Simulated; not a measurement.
**Zr2AlC: one candidate structure**

Aim: relax Zr2AlC from this start, chalcopyrite type (I-42d, No. 122), and see where it ends.

Program: an electronic-structure code. Level of theory: DFT PBE, scalar-relativistic, plane waves, PAW. These are calculated values, not measurements.

## Step 1: The system as given

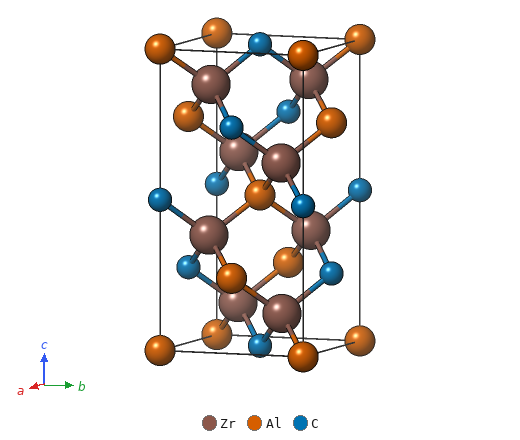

Start, viewed slightly off an axis; zirconium brown, aluminium orange, carbon blue. Atoms on the faces are drawn again on the opposite ones. The cell drawn here is the conventional one.

Structure file:

```cif
data_structure
_symmetry_space_group_name_H-M 'I-42d'
_symmetry_Int_Tables_number 122
_cell_length_a 5.2992
_cell_length_b 5.2992
_cell_length_c 10.4425
_cell_angle_alpha 90.000
_cell_angle_beta 90.000
_cell_angle_gamma 90.000
_cell_volume 293.24
loop_
_atom_site_label
_atom_site_type_symbol
_atom_site_symmetry_multiplicity
_atom_site_Wyckoff_symbol
_atom_site_fract_x
_atom_site_fract_y
_atom_site_fract_z
_atom_site_occupancy
Zr1 Zr 8 d 0.25740 0.25000 0.12500 1
Al1 Al 4 a 0.00000 0.00000 0.00000 1
C1 C 4 b 0.50000 0.50000 0.00000 1
```

## Step 2: Quick check of gap, pressure and forces

The input, input.yaml:

```yaml
crystal:
  lattice:
    - [-2.6495791734, 2.6495791734, 5.22125607]
    - [2.6495791734, -2.6495791734, 5.22125607]
    - [2.6495791734, 2.6495791734, -5.22125607]
  atoms:
    - { symbol: Zr, position: [0.375, 0.3824, 0.5074] }
    - { symbol: Zr, position: [0.6176, 0.125, 0.9926] }
    - { symbol: Zr, position: [0.875, 0.8676, 0.4926] }
    - { symbol: Zr, position: [0.1324, 0.625, 0.0074] }
    - { symbol: Al, position: [0.0, 0.0, 0.0] }
    - { symbol: Al, position: [0.75, 0.25, 0.5] }
    - { symbol: C, position: [0.5, 0.5, 0.0] }
    - { symbol: C, position: [0.25, 0.75, 0.5] }
basis:
  ecutwfc: 420
kpoints:
  mp_grid: { grid: [6, 6, 6] }
hamiltonian:
  xc: pbe
scf:
  occupations: { method: gaussian, width: 0.1 }
  lower_state_search: "off"
output:
  forces: true
  stress: true
  eigenvalues: true
```

Launch:

```
> dft run input.yaml --threads 1 --pin off --max-ram 2560MiB --backend cpu --events-out ev --progress --plain --runs-dir out
```

The log of the run, shortened:

```text
Warning: RAYON_NUM_THREADS=1 ignored (pool sized by the plan → 1); use --threads N
[...]
Pseudopotentials: kind: paw
Pseudopotential: Zr, paw, valence charge 12, recommended cutoff 420 eV (normal), Zr.paw
Pseudopotential: Al, paw, valence charge 3, recommended cutoff 420 eV (normal), Al.paw
Pseudopotential: C, paw, valence charge 4, recommended cutoff 420 eV (normal), C.paw
Functional definition: PBE
[...]
Crystal: 8 atoms, lattice volume = 146.619 Å³
Basis set: ecut = 420 eV, 2897 PW (Γ), exchange–correlation on 90×90×90 points (8 copies of the dense FFT grid, shifted against one another)
Bands: 39, of which v1, the nominal top of the filled ones, is band 31 counted from 1 (30 counted from 0)
Symmetry: 8 space group operations
[...]
Entropy (-TS):   -0.016556 eV (-2.070 meV/atom)
Fermi energy:    10.443167 eV
[...]
--- Forces (eV/Å), atoms counted from 1 ---
  atom   1  Zr     6.76354948     0.00000000    -0.00000000
  atom   2  Zr     0.00000000    -6.76354948     0.00000000
  atom   3  Zr    -6.76354948     0.00000000    -0.00000000
  atom   4  Zr     0.00000000     6.76354948    -0.00000000
  atom   5  Al    -0.00000000     0.00000000     0.00000000
  atom   6  Al     0.00000000    -0.00000000     0.00000000
  atom   7  C     -0.00000000     0.00000000     0.00000000
  atom   8  C     -0.00000000    -0.00000000     0.00000000
[...]
--- Stress (GPa, compression-positive) ---
       21.969970      -0.000000      -0.000000
        0.000000      21.969970       0.000000
       -0.000000       0.000000      18.017708
  P = ⅓ Tr σ = 20.6525 GPa (206.525 kbar)
--- Band table (eV; the first three rows and the last of 30) ---
[...]
```

Wall time 15 s (1 thread of Arm Neoverse V1, shared host); peak memory 0.43 GiB.

Read-out: pressure 20.7 GPa, largest force 6.76 eV/Å, gap on this mesh none (metal). With stress or forces this large, a rough relaxation on a coarse mesh goes ahead of the careful one.

[end of part 1 of 3]
